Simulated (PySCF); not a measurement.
```json
{"atom": "C", "x (Å)": "0.2214", "y (Å)": "1.5031", "z (Å)": "0.3025"}
{"atom": "C", "x (Å)": "-0.2305", "y (Å)": "0.2605", "z (Å)": "0.1989"}
{"atom": "C", "x (Å)": "-1.6816", "y (Å)": "-0.0838", "z (Å)": "0.1978"}
{"atom": "Cl", "x (Å)": "-2.2030", "y (Å)": "-0.3536", "z (Å)": "-1.5005"}
{"atom": "C", "x (Å)": "0.6866", "y (Å)": "-0.9267", "z (Å)": "0.1194"}
{"atom": "N", "x (Å)": "1.7766", "y (Å)": "-0.7493", "z (Å)": "-0.6611"}
{"atom": "O", "x (Å)": "0.4714", "y (Å)": "-1.9498", "z (Å)": "0.7305"}
{"atom": "H", "x (Å)": "-0.4515", "y (Å)": "2.3391", "z (Å)": "0.3979"}
{"atom": "H", "x (Å)": "1.2739", "y (Å)": "1.7292", "z (Å)": "0.3246"}
{"atom": "H", "x (Å)": "-2.3013", "y (Å)": "0.7179", "z (Å)": "0.5949"}
{"atom": "H", "x (Å)": "-1.8517", "y (Å)": "-1.0200", "z (Å)": "0.7295"}
{"atom": "H", "x (Å)": "2.4104", "y (Å)": "-1.5220", "z (Å)": "-0.7834"}
{"atom": "H", "x (Å)": "1.8750", "y (Å)": "0.0558", "z (Å)": "-1.2525"}
```

Geometry: GFN2-xTB.

The calculation used PySCF 2.14.0, PBE0/def2-SVPD, SCF density, gas phase.

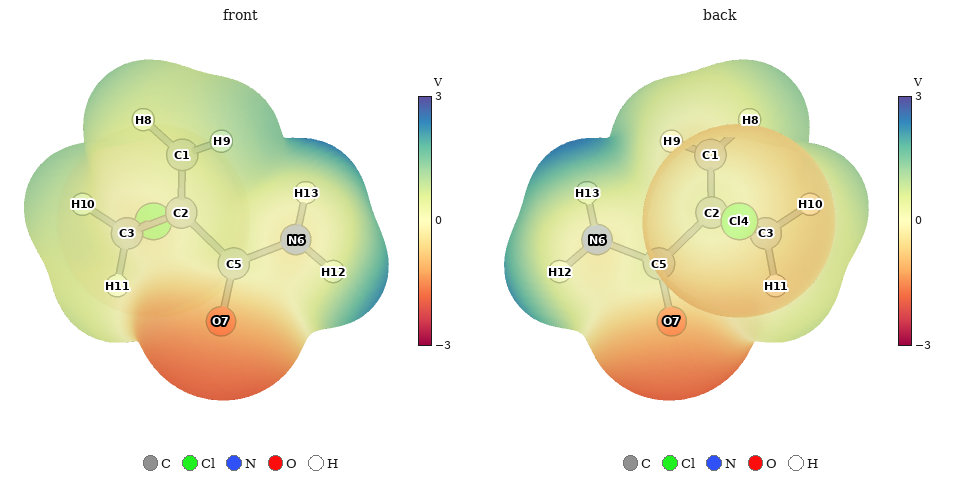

C$_{4}$H$_{6}$ClNO (SMILES C=C(CCl)C(N)=O). The electrostatic potential painted on the density surface at 0.002 e/bohr³, seen from the front and from behind; red is negative and blue positive.

Question: Where is the surface potential most negative and most positive?

Answer: The most negative region (about −1.8 V) lies over O7, the most positive (about +2.4 V) over H13. Cl4 shows a σ-hole: about +0.2 V at the tip opposite its bond, against about −0.7 V on its flanks. O7 is a likely acceptor of a hydrogen bond.

Question: What dipole moment does the calculation give?

Answer: Its dipole moment is 3.76 D.

Cost: the TDDFT PBE0/def2-SVPD run behind this (13 atoms in its input) needed 51 s on one thread of Intel Xeon at 2.7 GHz, with a peak memory of 0.8 GiB. The host was shared with other jobs, which can slow a run.
